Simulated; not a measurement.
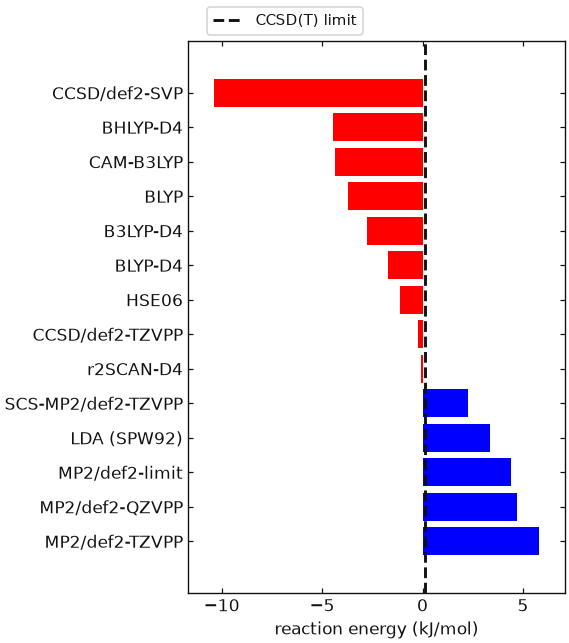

Electronic reaction energy of SbPH₄O (O[PH][SbH2]) + SiH₄TeSe ([SeH][SiH2][TeH]) → SiPH₅SeO (OP[SiH2][SeH]) + SbH₃Te ([SbH2][TeH]) (SMILES in brackets) at several levels (functionals in def2-TZVPP unless a basis is named), isolated molecules at PBE0-D4 triple-zeta geometries, minima by their frequencies, no zero-point or thermal terms. The line is frozen-core CCSD(T) at the basis limit (MP2 extrapolated from triple and quadruple zeta, plus CCSD(T) less MP2 in a smaller set). No dispersion term is added to CAM-B3LYP, BLYP and HSE06. The distance of CCSD/def2-SVP, CCSD/def2-TZVPP, SCS-MP2/def2-TZVPP, MP2/def2-QZVPP and MP2/def2-TZVPP to the limit includes basis error. Core potentials past Kr.

**What do zero-point energy and temperature add?**

Zero-point change −0.5 kJ/mol; at 298.15 K and 1 bar the CCSD(T) limit plus thermal terms gives an enthalpy of reaction of 0.4 and a free energy of −1.0 kJ/mol (harmonic PBE0-D4 modes, ideal gas).

**Which level comes closest to the line (CCSD(T) limit), and which misses most?**

Closest r2SCAN-D4 (−0.1 kJ/mol), against 0.1 kJ/mol; farthest CCSD/def2-SVP (−10.4 kJ/mol).

Known limits of this run: no scalar relativity up to krypton; outer-core shells are correlated without core-valence functions, which makes the correlated values less sure; spin-orbit coupling is left out, and with Sb and Te it can shift these values; one conformer of each flexible molecule.
